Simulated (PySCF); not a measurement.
**SnPb (triplet): the SCF solver's settings**

Do solver options change the result for SnPb (triplet), or only the number of cycles?

The runs use PySCF 2.14.0; each script names its method and basis.

1 further run of the same task is left out (it didn't finish).

**1. The system as given**

SnPb (triplet): 2 atoms, charge 0, spin multiplicity 3.

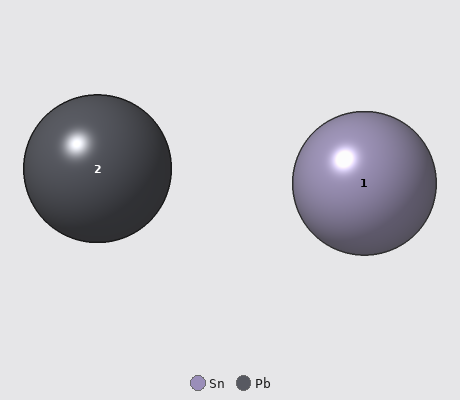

Start geometry, drawn with tin purple, lead dark grey; atoms are numbered from 1 in the order of the file.

**2. The base run**

input.py

```python
from pyscf import gto, scf
from pyscf.hessian import thermo

mol = gto.M(
    atom='Sn 0 0 0; Pb 0 0 2.882',
    basis='def2-svpd',
    ecp={'Sn': 'def2-svpd', 'Pb': 'def2-svpd'},
    charge=0,
    spin=2,
    verbose=4,
)
mf = scf.UHF(mol)
mf.kernel()
hess = mf.Hessian().kernel()
print('wavenumber (cm^-1) =', thermo.harmonic_analysis(mol, hess)['freq_wavenumber'].round(1))
mf.dip_moment()
print('orbital energies (hartree):', [e[max(0, n-3):n+3].round(4) for e, n in zip(mf.mo_energy, mol.nelec)])
```

The run is started by

```sh
OMP_NUM_THREADS=1 python input.py
```

Its log is not repeated here.

It gives: E(SCF) = -405.194248 Eh, 15 cycles, ⟨S²⟩ = 2.012, μ = 0.88 D, wavenumbers 161 cm⁻¹.

The bond length is a typed value, not an optimised one, so the wavenumber is not that of the minimum. The triplet is typed in the script; nothing here shows that it is the ground state.

**3. Level shift 0.3 hartree**

Edit 1 changes level shift: none → 0.3 hartree.

Edit input.py of step 2 so:

```diff
@@ -12,2 +12,3 @@
 mf = scf.UHF(mol)
+mf.level_shift = 0.3
 mf.kernel()
```

The run is started by

```sh
OMP_NUM_THREADS=1 python input.py
```

The log of the run:

```text
PySCF version 2.14.0

[INPUT] verbose = 4
[INPUT] num. atoms = 2
[INPUT] num. electrons = 44
[INPUT] charge = 0
[INPUT] spin (= nelec alpha-beta = 2S) = 2
[INPUT] symmetry False subgroup None
[INPUT] Mole.unit = angstrom
[INPUT] Symbol           X                Y                Z      unit          X                Y                Z       unit  Magmom
[INPUT]  1 Sn     0.000000000000   0.000000000000   0.000000000000 AA    0.000000000000   0.000000000000   0.000000000000 Bohr   0.0
[INPUT]  2 Pb     0.000000000000   0.000000000000   2.882000000000 AA    0.000000000000   0.000000000000   5.446190690997 Bohr   0.0

nuclear repulsion = 88.8694552690076
number of shells = 24
number of NR pGTOs = 134
number of NR cGTOs = 64
basis = def2-svpd
ecp = {'Sn': 'def2-svpd', 'Pb': 'def2-svpd'}

******** <class 'pyscf.scf.uhf.UHF'> ********
method = UHF
initial guess = minao
damping factor = 0
level_shift factor = 0.3
DIIS = <class 'pyscf.scf.diis.CDIIS'>
diis_start_cycle = 1
diis_space = 8
diis_damp = 0
SCF conv_tol = 1e-09
SCF conv_tol_grad = None
SCF max_cycles = 50
direct_scf = True
direct_scf_tol = 1e-13
number electrons alpha = 23  beta = 21
Set gradient conv threshold to 3.16228e-05
init E= -357.038191278845
[... the frontier-level lines of each cycle are left out ...]

cycle= 1 E= -404.565779669443  delta_E= -47.5  |g|= 1.27  |ddm|= 10.1
cycle= 2 E= -405.170398131055  delta_E= -0.605  |g|= 0.25  |ddm|= 3.41
cycle= 3 E= -405.189214602875  delta_E= -0.0188  |g|= 0.0503  |ddm|= 0.307
cycle= 4 E= -405.192671993732  delta_E= -0.00346  |g|= 0.0239  |ddm|= 0.127
cycle= 5 E= -405.193759631219  delta_E= -0.00109  |g|= 0.011  |ddm|= 0.0817
cycle= 6 E= -405.194051988304  delta_E= -0.000292  |g|= 0.00552  |ddm|= 0.0453
cycle= 7 E= -405.194144434964  delta_E= -9.24e-05  |g|= 0.00308  |ddm|= 0.0285
cycle= 8 E= -405.194183203049  delta_E= -3.88e-05  |g|= 0.00203  |ddm|= 0.0186
cycle= 9 E= -405.194207295616  delta_E= -2.41e-05  |g|= 0.00147  |ddm|= 0.0144
cycle= 10 E= -405.194223858737  delta_E= -1.66e-05  |g|= 0.00114  |ddm|= 0.012
cycle= 11 E= -405.194233607718  delta_E= -9.75e-06  |g|= 0.000906  |ddm|= 0.00863
cycle= 12 E= -405.194241530798  delta_E= -7.92e-06  |g|= 0.000865  |ddm|= 0.0106
cycle= 13 E= -405.194244621779  delta_E= -3.09e-06  |g|= 0.000616  |ddm|= 0.00489
cycle= 14 E= -405.194246374213  delta_E= -1.75e-06  |g|= 0.000462  |ddm|= 0.00436
cycle= 15 E= -405.194247106568  delta_E= -7.32e-07  |g|= 0.000333  |ddm|= 0.00276
cycle= 16 E= -405.194247373902  delta_E= -2.67e-07  |g|= 0.000211  |ddm|= 0.00141
cycle= 17 E= -405.194247465161  delta_E= -9.13e-08  |g|= 0.000124  |ddm|= 0.000716
cycle= 18 E= -405.194247495052  delta_E= -2.99e-08  |g|= 7.12e-05  |ddm|= 0.000394
cycle= 19 E= -405.194247504841  delta_E= -9.79e-09  |g|= 4.41e-05  |ddm|= 0.00025
cycle= 20 E= -405.194247508213  delta_E= -3.37e-09  |g|= 2.65e-05  |ddm|= 0.000148
cycle= 21 E= -405.194247509355  delta_E= -1.14e-09  |g|= 1.59e-05  |ddm|= 8.34e-05
cycle= 22 E= -405.194247509841  delta_E= -4.86e-10  |g|= 9.32e-06  |ddm|= 5.4e-05
Extra cycle  E= -405.194247510031  delta_E= -1.9e-10  |g|= 7.33e-06  |ddm|= 4.77e-05
converged SCF energy = -405.194247510031  <S^2> = 2.0116253  2S+1 = 3.0077402
wavenumber (cm^-1) = [161.4]
Dipole moment(X, Y, Z, Debye):  0.00000,  0.00000,  0.87760
orbital energies (hartree): [array([-0.2541, -0.251 , -0.251 , -0.0069, -0.0069,  0.0554]), array([-0.5835, -0.4548, -0.2388,  0.0011,  0.0011,  0.0572])]
```

It took 26 s on 1 thread of Arm Neoverse V2, shared host.

This run: E(SCF) = -405.194248 Eh (no change), 22 cycles, ⟨S²⟩ = 2.012, μ = 0.88 D, wavenumbers 161 cm⁻¹.

**4. Smearing width 0.01 hartree**

Edit 2 changes smearing width: none → 0.01 hartree; step after the SCF: frequency → none.

input.py

```python
from pyscf import gto, scf

mol = gto.M(
    atom='Sn 0 0 0; Pb 0 0 2.882',
    basis='def2-svpd',
    ecp={'Sn': 'def2-svpd', 'Pb': 'def2-svpd'},
    charge=0,
    spin=2,
    verbose=4,
)
mf = scf.UHF(mol)
mf = scf.addons.smearing_(mf, sigma=0.01, method='fermi')
mf.kernel()
mf.dip_moment()
print('orbital energies (hartree):', [e[max(0, n-3):n+3].round(4) for e, n in zip(mf.mo_energy, mol.nelec)])
```

The run is started by

```sh
OMP_NUM_THREADS=1 python input.py
```

The log of the run:

```text
[... 20 set-up lines left out, the same as in an earlier log ...]
******** <class 'pyscf.scf.smearing.SmearingUHF'> ********
method = SmearingUHF
[... 2 set-up lines left out, the same as in an earlier log ...]
level_shift factor = 0
[... 11 set-up lines left out, the same as in an earlier log ...]
init E= -357.038191278845
    sigma = 0.01  Optimized mu = -0.949663807765  entropy = 2.80400808993
    Total E(T) = -404.171764745892  Free energy = -404.199804826791  E0 = -404.185784786341
cycle= 1 E= -404.171764745892  delta_E= -47.1  |g|= 2.28  |ddm|= 10.4
    sigma = 0.01  Optimized mu = -0.00473118462844  entropy = 2.83103909225
    Total E(T) = -404.81226808801  Free energy = -404.840578478933  E0 = -404.826423283471
cycle= 2 E= -404.81226808801  delta_E= -0.641  |g|= 1.19  |ddm|= 4.85
    sigma = 0.01  Optimized mu = -0.128247124782  entropy = 2.7730452869
    Total E(T) = -405.011650150255  Free energy = -405.039380603124  E0 = -405.025515376689
cycle= 3 E= -405.011650150255  delta_E= -0.199  |g|= 0.633  |ddm|= 1.21
    sigma = 0.01  Optimized mu = -0.122845396543  entropy = 2.77281257563
    Total E(T) = -405.054613710071  Free energy = -405.082341835827  E0 = -405.068477772949
cycle= 4 E= -405.054613710071  delta_E= -0.043  |g|= 0.296  |ddm|= 0.579
    sigma = 0.01  Optimized mu = -0.122218518221  entropy = 2.77273322319
    Total E(T) = -405.067442006153  Free energy = -405.095169338385  E0 = -405.081305672269
cycle= 5 E= -405.067442006153  delta_E= -0.0128  |g|= 0.0163  |ddm|= 0.207
    sigma = 0.01  Optimized mu = -0.126991659087  entropy = 2.77271847349
    Total E(T) = -405.067574686144  Free energy = -405.095301870879  E0 = -405.081438278512
cycle= 6 E= -405.067574686144  delta_E= -0.000133  |g|= 0.00751  |ddm|= 0.0391
    sigma = 0.01  Optimized mu = -0.126507082288  entropy = 2.77271382769
    Total E(T) = -405.06758853769  Free energy = -405.095315675967  E0 = -405.081452106828
cycle= 7 E= -405.06758853769  delta_E= -1.39e-05  |g|= 0.000721  |ddm|= 0.0132
    sigma = 0.01  Optimized mu = -0.126342792004  entropy = 2.77271260942
    Total E(T) = -405.067588889823  Free energy = -405.095316015917  E0 = -405.08145245287
cycle= 8 E= -405.067588889823  delta_E= -3.52e-07  |g|= 0.000109  |ddm|= 0.00245
    sigma = 0.01  Optimized mu = -0.126341887335  entropy = 2.7727124954
    Total E(T) = -405.067588910999  Free energy = -405.095316035953  E0 = -405.081452473476
cycle= 9 E= -405.067588910999  delta_E= -2.12e-08  |g|= 5.67e-05  |ddm|= 0.000542
    sigma = 0.01  Optimized mu = -0.126339947487  entropy = 2.77271247626
    Total E(T) = -405.06758891415  Free energy = -405.095316038913  E0 = -405.081452476531
cycle= 10 E= -405.06758891415  delta_E= -3.15e-09  |g|= 2.62e-05  |ddm|= 0.000214
    sigma = 0.01  Optimized mu = -0.126339005539  entropy = 2.7727124728
    Total E(T) = -405.067588914711  Free energy = -405.095316039439  E0 = -405.081452477075
cycle= 11 E= -405.067588914711  delta_E= -5.61e-10  |g|= 9.32e-06  |ddm|= 7.91e-05
    sigma = 0.01  Optimized mu = -0.126339481184  entropy = 2.77271247328
    Total E(T) = -405.067588914755  Free energy = -405.095316039488  E0 = -405.081452477121
Extra cycle  E= -405.067588914755  delta_E= -4.43e-11  |g|= 9.01e-06  |ddm|= 2.3e-05
converged SCF energy = -405.067588914755  <S^2> = -2.8421709e-14  2S+1 = 1
Dipole moment(X, Y, Z, Debye):  0.00000, -0.00000,  0.65882
orbital energies (hartree): [array([-0.2513, -0.1263, -0.1263,  0.0224,  0.0224,  0.0598]), array([-0.6231, -0.4848, -0.2513, -0.1263, -0.1263,  0.0224])]
```

It took 1.1 s on 1 thread of Arm Neoverse V2, shared host.

Outcome: E(SCF) = -405.067589 Eh, 11 cycles, ⟨S²⟩ = 0.000, μ = 0.66 D.

Smearing with one chemical potential does not keep the typed spin. The bond length is a typed value, not an optimised one. The energy is that at the smeared occupations, without the entropy term. Smearing with one chemical potential need not keep the typed spin, and ⟨S²⟩ has no meaning at fractional occupations. Both spins end with the same levels: the smearing has lost the typed open shell.

**5. Comparison**

```
                        run  E(SCF) (hartree)  from base (eV)  cycles  gap, α spin (eV)  SCF dipole (D)          after the SCF
                       base       -405.194248               0      15              6.64            0.88  highest mode 161 cm⁻¹
    level shift 0.3 hartree       -405.194248          0.0000      22              6.64            0.88  highest mode 161 cm⁻¹
smearing width 0.01 hartree       -405.067589  not comparable      11               n/a            0.66                    n/a
```

Wall time on 1 thread of Arm Neoverse V2, shared host, start-up included: base 25 s; level shift 0.3 hartree 26 s; smearing width 0.01 hartree 1.1 s.

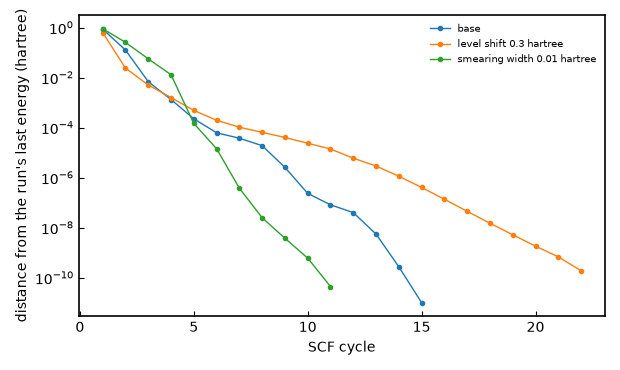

How each run approaches its own final energy.

With level shift 0.3 hartree the SCF ends at the base energy. The base needs 15 cycles and the run with level shift 0.3 hartree needs 22.
